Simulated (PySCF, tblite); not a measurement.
# PH3O3: metal-cation adducts, part 3 of 4

tblite 0.8.0 and PySCF 2.14.0. Atoms count from 0. The steps go on from the part before.

## 16. Geometry optimisation at PBE0-D3(BJ)/def2-SVP

This step treats H₃NaO₃P+, `O=[PH](O)O.[Na+]`.

What the job is given:

```
{"job": {"xc": "PBE0", "basis": "def2-SVP", "d3": "d3bj", "grid": 1, "kind": "geom"}, "charge": 1, "multiplicity": 1}
O      0.687003    -1.187392    -1.318210
P      0.053993    -0.495931    -0.185098
O     -0.799371     0.706078    -0.745968
O      1.051671     0.207094     0.807594
H     -0.794460    -1.275973     0.562525
H     -1.153262     1.297991    -0.073187
H      1.761647    -0.338769     1.153820
Na     0.508692    -0.254659    -2.980346
```

Standard output:

```text
step   0  E = -730.21674578  max force = 0.042991
step   1  E = -730.22893757  max force = 0.003103
step   2  E = -730.22933404  max force = 0.001809
step   3  E = -730.23045020  max force = 0.006220
step   4  E = -730.23126466  max force = 0.010175
step   5  E = -730.23160686  max force = 0.003108
step   6  E = -730.23179317  max force = 0.001331
step   7  E = -730.23183736  max force = 0.001313
step   8  E = -730.23185651  max force = 0.000636
step   9  E = -730.23186167  max force = 0.000557
step  10  E = -730.23186758  max force = 0.000549
step  11  E = -730.23188670  max force = 0.001108
step  12  E = -730.23191178  max force = 0.001077
step  13  E = -730.23193385  max force = 0.000440
step  14  E = -730.23193853  max force = 0.000207
optimisation converged
```

Wall time 34 s (1 thread of Arm Neoverse V2, shared host).

The steps of the relaxation:

| step | energy from step 0 (eV) | largest force component (eV/Å) |
| --- | --- | --- |
| 0 | 0.0000 | 2.2107 |
| 1 | -0.3318 | 0.1596 |
| 2 | -0.3425 | 0.0930 |
| 3 | -0.3729 | 0.3198 |
| 4 | -0.3951 | 0.5232 |
| 5 | -0.4044 | 0.1598 |
| 6 | -0.4095 | 0.0684 |
| 7 | -0.4107 | 0.0675 |
| 8 | -0.4112 | 0.0327 |
| 9 | -0.4113 | 0.0286 |
| 10 | -0.4115 | 0.0282 |
| 11 | -0.4120 | 0.0570 |
| 12 | -0.4127 | 0.0554 |
| 13 | -0.4133 | 0.0226 |
| 14 | -0.4134 | 0.0106 |

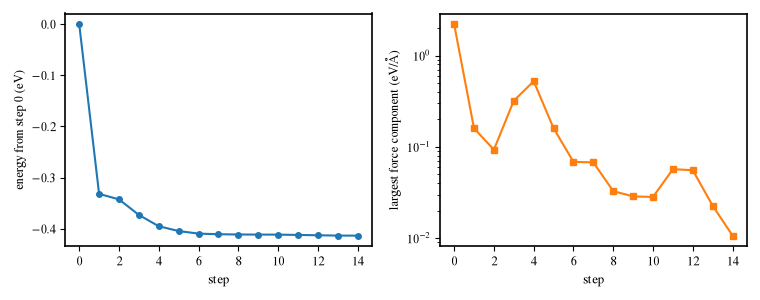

Energy and force, step by step.

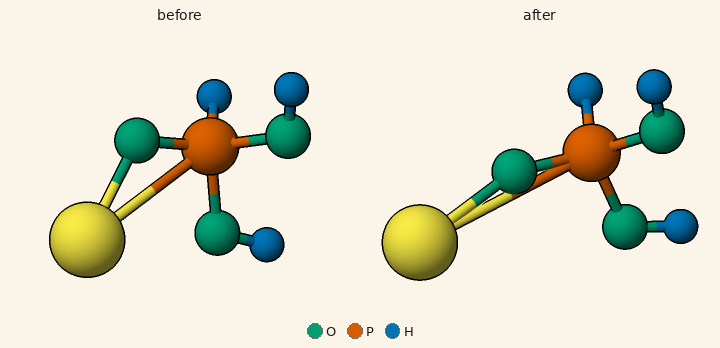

Before and after, at one scale.

Distances of close pairs at the start and the end, largest changes first:

| bond | before (Å) | after (Å) | change (Å) |
| --- | --- | --- | --- |
| P1–Na7 | 2.842 | 3.520 | +0.678 |
| O0–Na7 | 1.914 | 2.096 | +0.182 |
| P1–H4 | 1.374 | 1.407 | +0.033 |
| O0–P1 | 1.471 | 1.496 | +0.026 |
| P1–O3 | 1.573 | 1.593 | +0.020 |
| P1–O2 | 1.577 | 1.585 | +0.008 |
| O3–H6 | 0.960 | 0.968 | +0.008 |
| O2–H5 | 0.963 | 0.969 | +0.005 |

The next job starts from the end point, and lists it.

| at the end point | value |
| --- | --- |
| point group (found at 0.08 Å tolerance) | C1 |
| rotational constants (GHz, main isotopes) | 7.289, 1.784, 1.562 |

## 17. Harmonic vibrations (H3NaO3P+): PBE0-D3(BJ)/def2-SVP

What the job is given:

```
{"job": {"xc": "PBE0", "basis": "def2-SVP", "d3": "d3bj", "grid": 2, "kind": "hessian"}, "charge": 1, "multiplicity": 1}
O      0.399006    -0.788306    -1.564671
P      0.002153    -0.380898    -0.180796
O     -0.963274     0.876130    -0.214228
O      1.177781     0.111912     0.774446
H     -0.658750    -1.418289     0.502084
H     -1.053689     1.381281     0.607351
H      1.903805    -0.507118     0.937092
Na     0.521285    -0.641520    -3.652340
```

Standard output:

```text
coarse grid: 8368 points
cycle   1  E = -729.9112311828  dE =  1.061e+00  |g| = 1.099e+00  |ddm| = 2.834e+00
cycle   2  E = -729.5163218014  dE =  3.949e-01  |g| = 1.780e+00  |ddm| = 2.174e+00
cycle   3  E = -730.1288030572  dE = -6.125e-01  |g| = 2.204e-01  |ddm| = 1.534e+00
cycle   4  E = -730.1370978278  dE = -8.295e-03  |g| = 8.081e-02  |ddm| = 2.096e-01
cycle   5  E = -730.1382988951  dE = -1.201e-03  |g| = 6.498e-03  |ddm| = 5.703e-02
cycle   6  E = -730.1383083846  dE = -9.489e-06  |g| = 1.871e-03  |ddm| = 7.988e-03
final grid: 72984 points
cycle   7  E = -730.2319317296  dE = -1.640e-05  |g| = 8.295e-03  |ddm| = 1.954e-02
cycle   8  E = -730.2319149717  dE =  1.676e-05  |g| = 1.258e-02  |ddm| = 1.496e-02
cycle   9  E = -730.2319443526  dE = -2.938e-05  |g| = 1.380e-03  |ddm| = 9.478e-03
cycle  10  E = -730.2319447230  dE = -3.703e-07  |g| = 2.640e-04  |ddm| = 1.230e-03
cycle  11  E = -730.2319447353  dE = -1.232e-08  |g| = 6.880e-05  |ddm| = 2.511e-04
cycle  12  E = -730.2319447363  dE = -1.015e-09  |g| = 9.450e-06  |ddm| = 6.326e-05
cycle  13  E = -730.2319447363  dE = -1.319e-11  |g| = 5.149e-06  |ddm| = 9.514e-06
converged SCF energy = -730.2319447363

mode    cm-1
  1      58.2
  2      73.4
  3     226.7
  4     240.4
  5     301.6
  6     395.6
  7     404.5
  8     502.9
  9     876.5
 10     900.5
 11     938.0
 12     962.6
 13    1038.7
 14    1056.4
 15    1283.3
 16    2540.7
 17    3844.7
 18    3857.4
ZPE 116.649  H(298)-E 137.484  G(298)-E 34.774 kJ/mol  S 344.49 J/(mol K)
```

Run time: 66 s. Hardware: 1 thread of Arm Neoverse V2, shared host; peak memory 1.4 GiB.

Zero-point energy 116.65 kJ/mol (xTB gave 110.04).

## 18. Single point (H3NaO3P+): wB97X-D3(BJ)/def2-TZVP

Geometry: PBE0-D3(BJ)/def2-SVP.

Settings changed since step 17:

```diff
@@ -1,2 +1,2 @@
-{"job": {"xc": "PBE0", "basis": "def2-SVP", "d3": "d3bj", "grid": 2, "kind": "hessian"}, "charge": 1, "multiplicity": 1}
+{"job": {"kind": "sp", "xc": "wB97X", "basis": "def2-TZVP", "d3": "d3bj", "grid": 2}, "charge": 1, "multiplicity": 1}
 O      0.399006    -0.788306    -1.564671
```

Standard output:

```text
coarse grid: 8368 points
cycle   1  E = -731.0177502827  dE =  1.005e+00  |g| = 1.094e+00  |ddm| = 2.235e+00
cycle   2  E = -730.9703293461  dE =  4.742e-02  |g| = 1.261e+00  |ddm| = 1.107e+00
cycle   3  E = -731.2311911871  dE = -2.609e-01  |g| = 1.016e-01  |ddm| = 6.164e-01
cycle   4  E = -731.2325359197  dE = -1.345e-03  |g| = 5.598e-02  |ddm| = 6.685e-02
cycle   5  E = -731.2330606561  dE = -5.247e-04  |g| = 7.271e-03  |ddm| = 3.004e-02
cycle   6  E = -731.2330732458  dE = -1.259e-05  |g| = 1.311e-03  |ddm| = 6.568e-03
cycle   7  E = -731.2330738172  dE = -5.713e-07  |g| = 4.454e-04  |ddm| = 1.667e-03
final grid: 72984 points
cycle   8  E = -731.2472440167  dE = -3.711e-05  |g| = 5.475e-03  |ddm| = 1.580e-02
cycle   9  E = -731.2472437473  dE =  2.694e-07  |g| = 5.493e-03  |ddm| = 4.474e-03
cycle  10  E = -731.2472482958  dE = -4.548e-06  |g| = 6.195e-04  |ddm| = 2.439e-03
cycle  11  E = -731.2472483549  dE = -5.911e-08  |g| = 2.202e-04  |ddm| = 4.260e-04
cycle  12  E = -731.2472483630  dE = -8.112e-09  |g| = 7.750e-05  |ddm| = 1.311e-04
converged SCF energy = -731.2472483630
```

Run time: 5.5 s. Hardware: 1 thread of Arm Neoverse V2, shared host; peak memory 0.74 GiB.

## 19. Optimising the geometry with GFN2-xTB

This step treats H3O3PRb+, `O=[PH](O)O.[Rb+]`.

What the job is given:

```
{"job": {"kind": "relax", "xc": "GFN2-xTB", "basis": "xTB"}, "charge": 1, "multiplicity": 1}
O      0.475900    -0.687300    -1.499500
P     -0.149300    -0.323500    -0.218300
O     -0.956200     1.039200    -0.219300
O      0.891100    -0.127900     1.020000
H     -1.034300    -1.263300     0.395000
H     -1.132500     1.415700     0.648000
H      1.791900     0.010800     0.700700
Rb     1.652400    -1.575700    -4.098100
```

Standard output:

```text
step      E/eV     max force
  0    -441.31015    2.048
  1    -441.36874    1.135
  2    -441.39685    0.495
  3    -441.40947    0.495
  4    -441.42293    0.508
  5    -441.44788    0.830
  6    -441.48724    0.996
  7    -441.53233    0.865
  8    -441.57297    0.714
  9    -441.61387    0.702
 10    -441.65032    0.524
 11    -441.66393    0.356
 12    -441.67000    0.134
 13    -441.67173    0.175
 14    -441.67516    0.227
 15    -441.67928    0.256
 16    -441.68258    0.199
 17    -441.68408    0.109
 18    -441.68540    0.127
 19    -441.68774    0.210
 20    -441.69362    0.361
 21    -441.70246    0.528
 22    -441.71333    0.484
 23    -441.73230    0.308
 24    -441.74325    0.521
 25    -441.75518    0.617
 26    -441.75746    1.268
 27    -441.78735    0.472
 28    -441.80825    0.373
 29    -441.85869    0.560
 30    -441.89104    0.712
 31    -441.93443    0.763
 32    -441.96334    0.842
 33    -442.00709    0.517
 34    -442.03427    0.380
 35    -442.04542    0.239
 36    -442.05126    0.205
 37    -442.05576    0.302
 38    -442.06331    0.229
 39    -442.07239    0.261
 40    -442.08005    0.227
 41    -442.08470    0.169
 42    -442.08781    0.393
 43    -442.09035    0.323
 44    -442.09531    0.137
 45    -442.09653    0.097
 46    -442.09706    0.090
 47    -442.09768    0.073
 48    -442.09863    0.067
 49    -442.09965    0.086
 50    -442.10048    0.094
 51    -442.10119    0.084
 52    -442.10198    0.065
 53    -442.10272    0.056
 54    -442.10321    0.063
 55    -442.10349    0.064
 56    -442.10374    0.052
 57    -442.10406    0.039
 58    -442.10442    0.048
 59    -442.10466    0.042
 60    -442.10481    0.044
 61    -442.10501    0.046
 62    -442.10547    0.057
 63    -442.10661    0.087
 64    -442.10859    0.099
 65    -442.11082    0.092
 66    -442.11268    0.093
 67    -442.11333    0.061
 68    -442.11344    0.048
 69    -442.11361    0.048
 70    -442.11390    0.066
 71    -442.11463    0.097
 72    -442.11609    0.123
 73    -442.11767    0.130
 74    -442.11868    0.070
 75    -442.11898    0.064
 76    -442.11895    0.064
 77    -442.11912    0.014
 78    -442.11914    0.010
```

Step by step: (not every step is listed)

| step | energy from step 0 (eV) | largest force (eV/Å) |
| --- | --- | --- |
| 0 | 0.0000 | 2.0478 |
| 1 | -0.0586 | 1.1353 |
| 2 | -0.0867 | 0.4948 |
| 3 | -0.0993 | 0.4948 |
| 4 | -0.1128 | 0.5084 |
| 5 | -0.1377 | 0.8300 |
| 6 | -0.1771 | 0.9962 |
| 7 | -0.2222 | 0.8645 |
| 8 | -0.2628 | 0.7143 |
| 14 | -0.3650 | 0.2266 |
| 20 | -0.3835 | 0.3615 |
| 26 | -0.4473 | 1.2675 |
| 32 | -0.6532 | 0.8421 |
| 38 | -0.7532 | 0.2294 |
| 44 | -0.7852 | 0.1374 |
| 50 | -0.7903 | 0.0936 |
| 56 | -0.7936 | 0.0525 |
| 62 | -0.7953 | 0.0566 |
| 68 | -0.8033 | 0.0476 |
| 73 | -0.8075 | 0.1298 |
| 74 | -0.8085 | 0.0695 |
| 75 | -0.8088 | 0.0636 |
| 76 | -0.8088 | 0.0644 |
| 77 | -0.8090 | 0.0139 |
| 78 | -0.8090 | 0.0098 |

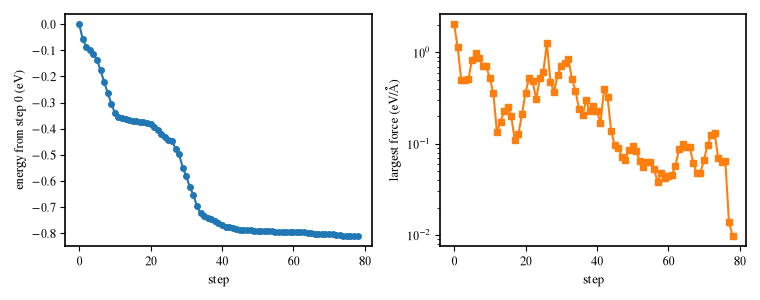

Energy and largest force along the relaxation.

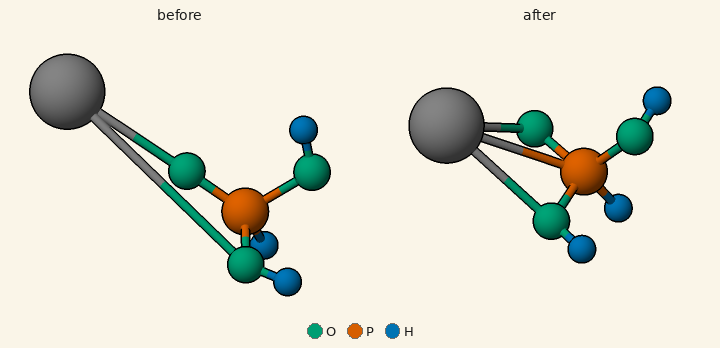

The geometry before (left) and after (right).

Close pairs (by a distance rule), those that changed most:

| bond | before (Å) | after (Å) | change (Å) |
| --- | --- | --- | --- |
| O2–Rb7 | 5.356 | 2.939 | -2.417 |
| P1–Rb7 | 4.457 | 3.164 | -1.293 |
| O0–Rb7 | 2.988 | 2.403 | -0.585 |
| P1–H4 | 1.429 | 1.377 | -0.052 |
| P1–O3 | 1.629 | 1.586 | -0.044 |
| P1–O2 | 1.584 | 1.590 | +0.006 |
| O3–H6 | 0.966 | 0.960 | -0.005 |
| O0–P1 | 1.471 | 1.466 | -0.005 |

The next job starts from the end point, and lists it.

## 20. Vibrational analysis with GFN2-xTB

What the job is given:

```
{"job": {"kind": "ir", "xc": "GFN2-xTB", "basis": "xTB"}, "charge": 1, "multiplicity": 1}
O      0.627175    -1.423305    -1.226598
P      0.040474    -0.572560    -0.186130
O     -0.817879     0.585059    -0.856990
O      1.099552     0.254748     0.655156
H     -0.791584    -1.199067     0.714425
H     -1.191654     1.207605    -0.221387
H      1.788275    -0.266773     1.074580
Rb     0.784598    -0.097866    -3.224506
```

Standard output:

```text
mode    cm-1     km/mol
  1      29.2      9.90
  2      85.9      5.28
  3     174.8     10.08
  4     299.2     73.91
  5     351.0    106.59
  6     408.9    107.80
  7     428.7     93.50
  8     472.8    110.34
  9     793.1     35.53
 10     830.1      7.45
 11     858.4    305.45
 12     879.0     37.29
 13     898.3    263.40
 14     925.1    259.02
 15    1245.0    367.36
 16    2397.3     81.71
 17    3468.5     92.20
 18    3547.3    119.76
ZPE 108.218  H(298)-E 129.270  G(298)-E 22.866 kJ/mol  S 356.88 J/(mol K)
```

The strongest bands and the atoms that carry them (share of the mass-weighted mode):

| cm⁻¹ | km/mol | atoms |
| --- | --- | --- |
| 351 | 106.6 | H5 29 %, H6 27 %, O0 15 %, O2 12 % |
| 409 | 107.8 | H6 32 %, O0 30 %, O3 18 %, O2 11 % |
| 473 | 110.3 | P1 41 %, O0 26 %, O3 16 %, O2 14 % |
| 858 | 305.4 | O3 53 %, P1 19 %, H4 14 %, H6 10 % |
| 898 | 263.4 | H4 44 %, P1 17 %, H6 16 % |
| 925 | 259.0 | H5 39 %, H4 28 %, O2 19 % |
| 1245 | 367.4 | O0 61 %, P1 37 % |
| 3547 | 119.8 | H6 94 % |

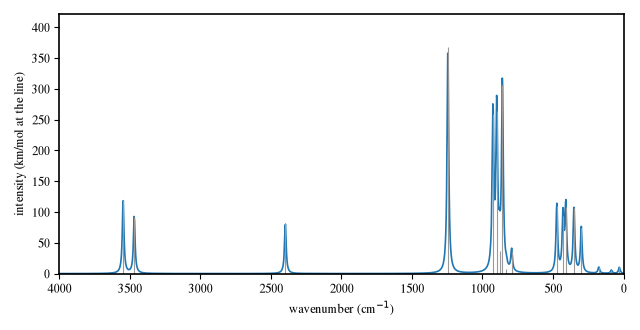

The infrared spectrum from these modes, unscaled. Lines are broadened to a width of 14 cm⁻¹ (Lorentzian).

## 21. Optimising the geometry at PBE0-D3(BJ)/def2-SVP

This step treats H3O3PRb+, `O=[PH](O)O.[Rb+]`.

Settings changed since step 20:

```diff
@@ -1,2 +1,2 @@
-{"job": {"kind": "ir", "xc": "GFN2-xTB", "basis": "xTB"}, "charge": 1, "multiplicity": 1}
+{"job": {"xc": "PBE0", "basis": "def2-SVP", "d3": "d3bj", "grid": 1, "kind": "geom"}, "charge": 1, "multiplicity": 1}
 O      0.627175    -1.423305    -1.226598
```

Standard output:

```text
step   0  E = -592.19902154  max force = 0.035893
step   1  E = -592.21071797  max force = 0.006753
step   2  E = -592.21216098  max force = 0.003087
step   3  E = -592.21303308  max force = 0.005312
step   4  E = -592.21345057  max force = 0.002820
step   5  E = -592.21371207  max force = 0.001417
step   6  E = -592.21392685  max force = 0.001416
step   7  E = -592.21416605  max force = 0.004017
step   8  E = -592.21272784  max force = 0.028806
step   9  E = -592.21429222  max force = 0.009713
step  10  E = -592.21433062  max force = 0.005112
step  11  E = -592.21454743  max force = 0.002643
step  12  E = -592.21459102  max force = 0.001567
step  13  E = -592.21465545  max force = 0.001754
step  14  E = -592.21464597  max force = 0.001591
step  15  E = -592.21469653  max force = 0.000641
step  16  E = -592.21470492  max force = 0.000511
step  17  E = -592.21470712  max force = 0.000786
step  18  E = -592.21469414  max force = 0.000591
step  19  E = -592.21470265  max force = 0.000511
step  20  E = -592.21469240  max force = 0.000391
step  21  E = -592.21468247  max force = 0.000364
step  22  E = -592.21468356  max force = 0.000272
optimisation converged
```

It took 78 s on 1 thread of Arm Neoverse V2, shared host.

Along the way: (the energy doesn't fall at every step)

| step | energy from step 0 (eV) | largest force component (eV/Å) |
| --- | --- | --- |
| 0 | 0.0000 | 1.8457 |
| 1 | -0.3183 | 0.3473 |
| 2 | -0.3575 | 0.1587 |
| 3 | -0.3813 | 0.2732 |
| 4 | -0.3926 | 0.1450 |
| 5 | -0.3997 | 0.0729 |
| 6 | -0.4056 | 0.0728 |
| 7 | -0.4121 | 0.2066 |
| 8 | -0.3730 | 1.4813 |
| 9 | -0.4155 | 0.4995 |
| 10 | -0.4166 | 0.2629 |
| 11 | -0.4225 | 0.1359 |
| 12 | -0.4237 | 0.0806 |
| 13 | -0.4254 | 0.0902 |
| 14 | -0.4252 | 0.0818 |
| 15 | -0.4265 | 0.0330 |
| 16 | -0.4268 | 0.0263 |
| 17 | -0.4268 | 0.0404 |
| 18 | -0.4265 | 0.0304 |
| 19 | -0.4267 | 0.0263 |
| 20 | -0.4264 | 0.0201 |
| 21 | -0.4262 | 0.0187 |
| 22 | -0.4262 | 0.0140 |

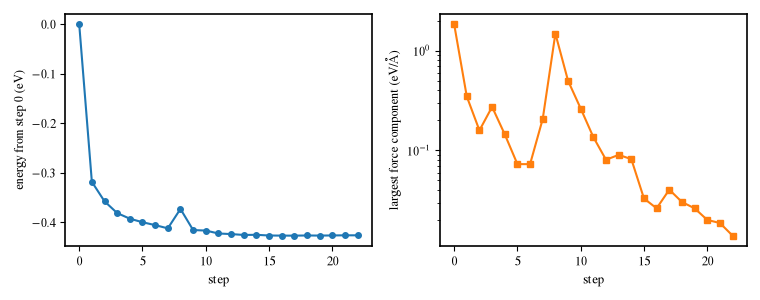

Energy and force, step by step.

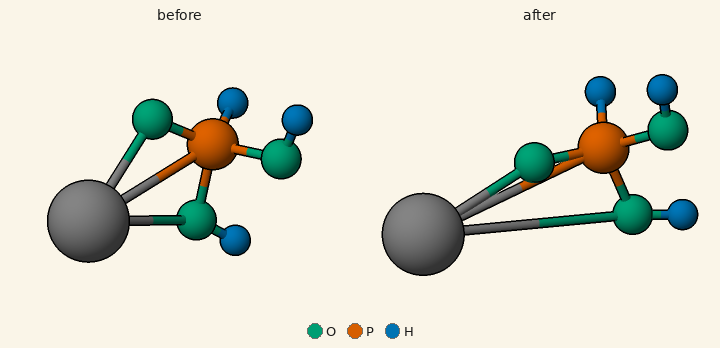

The geometry before (left) and after (right).

Distances of close pairs at the start and the end, largest changes first:

| bond | before (Å) | after (Å) | change (Å) |
| --- | --- | --- | --- |
| O2–Rb7 | 2.939 | 4.550 | +1.611 |
| P1–Rb7 | 3.164 | 4.049 | +0.885 |
| O0–Rb7 | 2.403 | 2.624 | +0.221 |
| P1–H4 | 1.377 | 1.409 | +0.032 |
| O0–P1 | 1.466 | 1.491 | +0.024 |
| P1–O3 | 1.586 | 1.599 | +0.013 |
| O3–H6 | 0.960 | 0.967 | +0.007 |
| O2–H5 | 0.965 | 0.968 | +0.003 |

The final coordinates are the input of the step that follows.

| at the end point | value |
| --- | --- |
| point group (found at 0.08 Å tolerance) | C1 |
| rotational constants (GHz, main isotopes) | 7.245, 0.683, 0.649 |

## 22. Harmonic vibrations (H₃O₃PRb+): PBE0-D3(BJ)/def2-SVP

What the job is given:

```
{"job": {"xc": "PBE0", "basis": "def2-SVP", "d3": "d3bj", "grid": 2, "kind": "hessian"}, "charge": 1, "multiplicity": 1}
O      0.317286    -0.642051    -1.654337
P      0.014982    -0.408562    -0.213503
O     -0.818290     0.928395     0.000070
O      1.260390    -0.167718     0.759927
H     -0.723651    -1.459596     0.364710
H     -0.804820     1.300430     0.893919
H      1.915224    -0.877698     0.810506
Rb     0.388544    -0.200167    -4.239744
```

Standard output:

```text
coarse grid: 37456 points
cycle   1  E = -591.9424946011  dE = -1.752e+00  |g| = 1.170e+00  |ddm| = 3.083e+00
cycle   2  E = -591.3925747928  dE =  5.499e-01  |g| = 2.010e+00  |ddm| = 2.628e+00
cycle   3  E = -592.1968961619  dE = -8.043e-01  |g| = 3.008e-01  |ddm| = 1.901e+00
cycle   4  E = -592.2123502399  dE = -1.545e-02  |g| = 1.119e-01  |ddm| = 2.881e-01
cycle   5  E = -592.2146608609  dE = -2.311e-03  |g| = 9.386e-03  |ddm| = 8.272e-02
cycle   6  E = -592.2146824453  dE = -2.158e-05  |g| = 2.245e-03  |ddm| = 1.251e-02
cycle   7  E = -592.2146834400  dE = -9.947e-07  |g| = 7.765e-04  |ddm| = 2.539e-03
final grid: 75712 points
cycle   8  E = -592.2147407496  dE =  3.681e-08  |g| = 1.162e-03  |ddm| = 1.654e-03
cycle   9  E = -592.2147403963  dE =  3.533e-07  |g| = 1.807e-03  |ddm| = 2.003e-03
cycle  10  E = -592.2147409993  dE = -6.030e-07  |g| = 9.140e-05  |ddm| = 1.226e-03
cycle  11  E = -592.2147410008  dE = -1.559e-09  |g| = 2.416e-05  |ddm| = 8.295e-05
cycle  12  E = -592.2147410010  dE = -1.176e-10  |g| = 3.219e-06  |ddm| = 2.241e-05
cycle  13  E = -592.2147410010  dE = -8.185e-12  |g| = 1.043e-06  |ddm| = 3.291e-06
converged SCF energy = -592.2147410010

mode    cm-1
  1      44.1
  2      58.4
  3     159.4
  4     239.3
  5     243.3
  6     387.8
  7     401.4
  8     502.6
  9     881.5
 10     903.6
 11     935.6
 12     955.6
 13    1037.2
 14    1048.0
 15    1291.4
 16    2525.6
 17    3849.4
 18    3865.5
ZPE 115.617  H(298)-E 137.131  G(298)-E 28.661 kJ/mol  S 363.81 J/(mol K)
```

Run time: 86 s. Hardware: 1 thread of Arm Neoverse V2, shared host; peak memory 1.5 GiB.

Zero-point energy 115.62 kJ/mol (xTB gave 108.22).

## 23. Single point (H₃O₃PRb+): wB97X-D3(BJ)/def2-TZVP

Geometry: PBE0-D3(BJ)/def2-SVP.

Settings changed since step 22:

```diff
@@ -1,2 +1,2 @@
-{"job": {"xc": "PBE0", "basis": "def2-SVP", "d3": "d3bj", "grid": 2, "kind": "hessian"}, "charge": 1, "multiplicity": 1}
+{"job": {"kind": "sp", "xc": "wB97X", "basis": "def2-TZVP", "d3": "d3bj", "grid": 2}, "charge": 1, "multiplicity": 1}
 O      0.317286    -0.642051    -1.654337
```

Standard output:

```text
coarse grid: 37456 points
cycle   1  E = -592.8339921250  dE = -1.731e+00  |g| = 1.173e+00  |ddm| = 3.044e+00
cycle   2  E = -592.7611187680  dE =  7.287e-02  |g| = 1.392e+00  |ddm| = 1.346e+00
cycle   3  E = -593.0863905898  dE = -3.253e-01  |g| = 1.323e-01  |ddm| = 7.332e-01
cycle   4  E = -593.0886143880  dE = -2.224e-03  |g| = 7.230e-02  |ddm| = 8.944e-02
cycle   5  E = -593.0894630525  dE = -8.487e-04  |g| = 7.509e-03  |ddm| = 3.693e-02
cycle   6  E = -593.0894779373  dE = -1.488e-05  |g| = 1.240e-03  |ddm| = 7.716e-03
cycle   7  E = -593.0894786690  dE = -7.317e-07  |g| = 4.647e-04  |ddm| = 2.311e-03
final grid: 75712 points
cycle   8  E = -593.0894552410  dE = -4.008e-07  |g| = 4.150e-04  |ddm| = 1.169e-03
cycle   9  E = -593.0894552396  dE =  1.486e-09  |g| = 4.428e-04  |ddm| = 4.039e-04
cycle  10  E = -593.0894552703  dE = -3.078e-08  |g| = 4.425e-05  |ddm| = 2.056e-04
cycle  11  E = -593.0894552707  dE = -4.130e-10  |g| = 2.050e-05  |ddm| = 4.057e-05
converged SCF energy = -593.0894552707
```

Run time: 6.6 s. Hardware: 1 thread of Arm Neoverse V2, shared host; peak memory 0.76 GiB.

(Continued in part 4 of 4.)
